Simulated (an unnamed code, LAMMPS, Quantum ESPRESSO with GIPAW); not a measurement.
# Separating shift and quadrupolar coupling in 17O MQMAS of a model silicate glass

The model is a silicate glass of 31 atoms, Si7Zn5O19, relaxed by DFT; shifts by GIPAW (PBE, against liquid water), field gradients by PAW. The triple-quantum MAS spectrum is simulated at 18.8 T (108.6 MHz, spin 5/2), sheared, with both axes in ppm so that δ_F1 = δ_iso − (10/17) δ_QIS and the centre of gravity δ_F2 = δ_iso + δ_QIS.

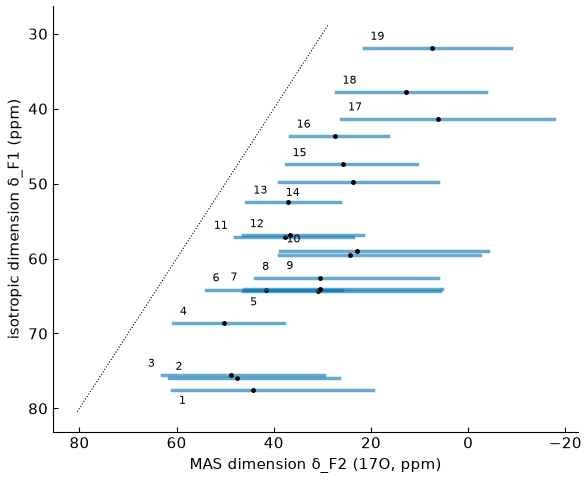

Each bar is the ridge of one atom, or of like atoms, drawn over its width; the dot is its centre of gravity, and the dotted line is δ_F1 = δ_F2.

```
ridge  atoms  δ_F1 (ppm)  δ_F2 (ppm)
    1      1       77.53       44.19
    2      1       75.94       47.61
    3      1       75.54       48.81
    4      1       68.59       50.33
    5      1       64.37       30.85
    6      1       64.13       41.66
    7      1       64.02       30.54
    8      1       62.61       30.49
    9      1       59.53       24.23
   10      1       58.94       22.88
   11      1       57.13       37.67
   12      1       56.91       36.73
   13      1       52.43       37.00
   14      1       49.78       23.69
   15      1       47.43       25.78
   16      1       43.62       27.36
   17      1       41.32        6.29
   18      1       37.76       12.89
   19      1       31.89        7.40
```

Q: What are the isotropic shift and the quadrupolar product behind each ridge?

δ_iso = (17 δ_F1 + 10 δ_F2) / 27 and δ_QIS = (17/27)(δ_F2 − δ_F1) = −6000 (P_Q/ν0)² ppm, with P_Q = |C_Q| (1 + η²/3)^½.

| ridge | δ_iso (ppm) | P_Q (MHz) | surroundings in the model | mean bond (Å) | bridge angle (°) |
| --- | --- | --- | --- | --- | --- |
| 1 | 65.2 | 6.42 | bridging Si-O-Si | 1.662 | 153 |
| 2 | 65.5 | 5.92 | bridging Si-O-Si | 1.635 | 141 |
| 3 | 65.6 | 5.75 | bridging Si-O-Si | 1.652 | 123 |
| 4 | 61.8 | 4.75 | non-bridging Si-O | 1.601 | - |
| 5 | 52.0 | 6.44 | bridging Si-O-Si | 1.649 | 148 |
| 6 | 55.8 | 5.27 | bridging Si-O-Si | 1.646 | 123 |
| 7 | 51.6 | 6.43 | bridging Si-O-Si | 1.633 | 149 |
| 8 | 50.7 | 6.30 | bridging Si-O-Si | 1.644 | 143 |
| 9 | 46.5 | 6.61 | bridging Si-O-Si | 1.624 | 156 |
| 10 | 45.6 | 6.68 | bridging Si-O-Si | 1.631 | 151 |
| 11 | 49.9 | 4.90 | non-bridging Si-O | 1.648 | - |
| 12 | 49.4 | 5.00 | non-bridging Si-O | 1.645 | - |
| 13 | 46.7 | 4.37 | non-bridging Si-O | 1.646 | - |
| 14 | 40.1 | 5.68 | non-bridging Si-O | 1.678 | - |
| 15 | 39.4 | 5.17 | non-bridging Si-O | 1.628 | - |
| 16 | 37.6 | 4.48 | non-bridging Si-O | 1.625 | - |
| 17 | 28.3 | 6.58 | non-bridging Si-O | 1.650 | - |
| 18 | 28.5 | 5.54 | non-bridging Si-O | 1.627 | - |
| 19 | 22.8 | 5.50 | non-bridging Si-O | 1.621 | - |

The last columns come from the model and can't be read from the spectrum alone. By surroundings the 17O shifts are bridging Si-O-Si: 45.6 to 65.6; non-bridging Si-O: 22.8 to 61.8 ppm. The shares of structural units belong to this one small cell, cooled at 50 K/ps, and are not those of a real glass. In tests on four oxide crystals this set-up gave field gradients 4 to 9 % above those of a second PAW code at oxygen, and 6 % below at Al in corundum. The k mesh (2×2×2, shifted) is coarse and was not converged for this cell. The reference line of 17O has a scatter of 5.0 ppm.

Measured cost of this study's runs, whether or not they are used above (PBE, Zn5Si7O19, 31 atoms, k-mesh 2×2×2), on shared hosts:

| program | run | cutoff | hardware | wall time |
| --- | --- | --- | --- | --- |
| unnamed code | SCF and fields at the nuclei | 420 eV | 4 threads of Arm Neoverse V1 | 17 s |

Each time is that of one step. Some steps read the files of earlier runs, which need not all be listed here.

[Logs are printed without paths, hosts, clocks, repeated set-up lines and the standing remarks that a program may print on its own settings, such as how far it seeks lower states.]

[Hosts, paths, dates, database ids (printed as entryN), source tags and the programs' standing remarks are cut or masked in the printed files.]

[Where a shifted k mesh is named, it is that of the shielding runs; field gradients and relaxations by the unnamed code can have run on the unshifted mesh.]

[This study's Quantum ESPRESSO runs used a patched development version (8.0dev).]
